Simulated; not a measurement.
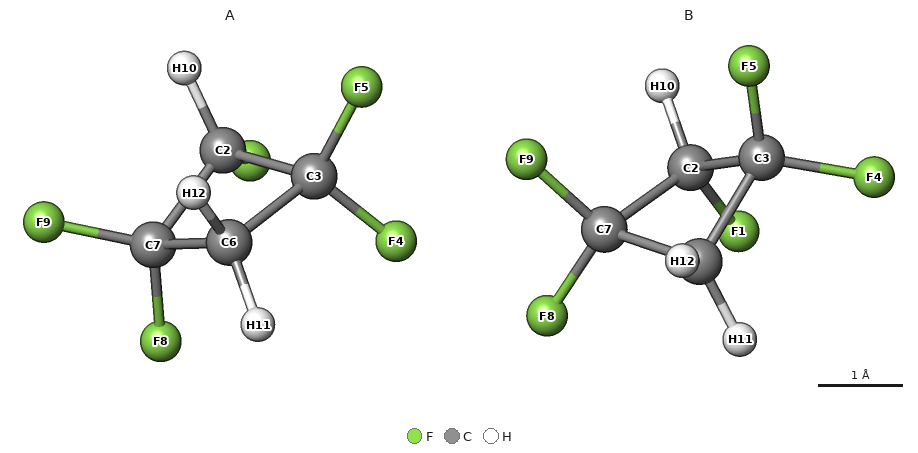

Two geometries of C₄H₃F₅ (coarse preliminary run), drawn at one scale. One is the start of a relaxation, the other its converged end. The picture is a ball-and-stick view, seen from a free direction.

Level of theory: RKS PBE-D4/def2-SVP. Set-up: force threshold 0.03 eV/Å; at most 200 steps.

### Which of the two is the end point?

Structure A is the relaxed one. The start comes from a force field. Over 18 accepted moves (20 points after the start) the energy falls by 0.448 eV. Largest force component: 3.6 eV/Å at the start, 0.012 eV/Å at the end. The line search rejected the trial steps at points 9, 12 of the run, counted from 0. The forces were under the threshold at step 5 (counted from 0), but the run went on from there. The atom that moves furthest after the best rigid fit is F8 (0.96 Å). Largest moves by element: F 0.96 Å, H 0.89 Å, C 0.33 Å. Some distances before and after: F1–C2 1.414 → 1.357 Å, C3–F5 1.320 → 1.357 Å, C6–H12 1.069 → 1.105 Å, C3–F4 1.393 → 1.358 Å. Among the angles between lasting bonds that change: C2–C7–F8 117.5° → 111.9°, C7–C6–H12 117.0° → 112.5°, C7–C2–H10 114.4° → 110.2°. Among other motions, torsion angles change about C6–C7 by about 45°, C2–C7 by about 45°, C2–C3 by about 45°.

The run behind this (12 atoms in its input) took 59 s of wall time on 2 threads of AMD EPYC 7R13. Launch command: `dft run in.yaml --threads 2 --pin off --events-out ev --progress --plain --max-ram 32768MiB --backend cpu`. The host was shared with other jobs. The program was a development build.
